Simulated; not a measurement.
# SnO: infrared and Raman lines

SnO in the trigonal space group R3m, a = 4.140 Å and c = 7.041 Å. The modes were computed with PBEsol from the forces in 1 × 1 × 1 supercells with displaced atoms (a plane-wave cutoff of 420 eV and 9 × 9 × 9 k-points in the supercell), at the computed lattice constants. Each line is drawn with a width of 6 cm⁻¹, chosen for the plot; the lines are those of transverse modes, and the longitudinal ones of polar modes lie higher.

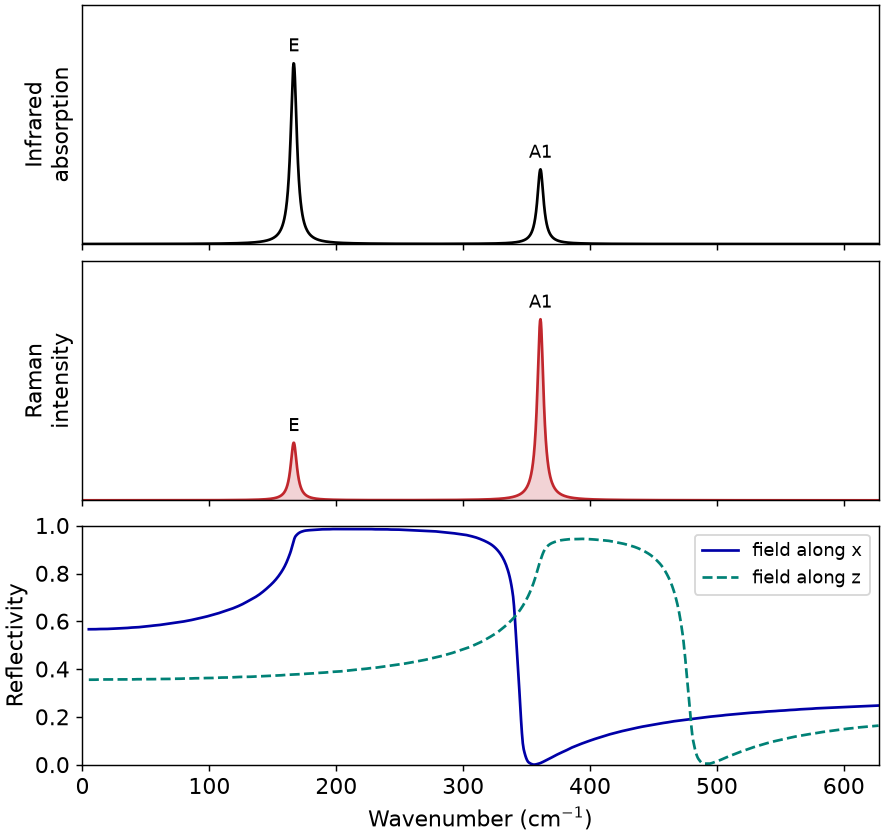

The primitive cell has two atoms, so there are 3 optical modes at the zone centre; they fall on two frequencies. The strongest infrared line is the E one at 166.5 cm⁻¹. In the Raman spectrum the A1 mode at 360.9 cm⁻¹ stands out. The crystal lacks a centre of inversion, which lets modes appear in both spectra: 166 and 361 cm⁻¹. With the field along x more than 80 % of the light is reflected from about 155 to 335 cm⁻¹: the reststrahlen band. The reflectivity treats each mode as an oscillator whose damping is assumed to be 2 % of its frequency.

The structure was drawn up for calculations; no measured crystal of this kind stands behind it.

Measured cost: 1.7 min on 4 threads of Arm Neoverse V2, shared host (DFPT phonons and Raman tensors, PBEsol, SnO, 2 atoms, k-mesh 9×9×9, cutoff 420 eV).
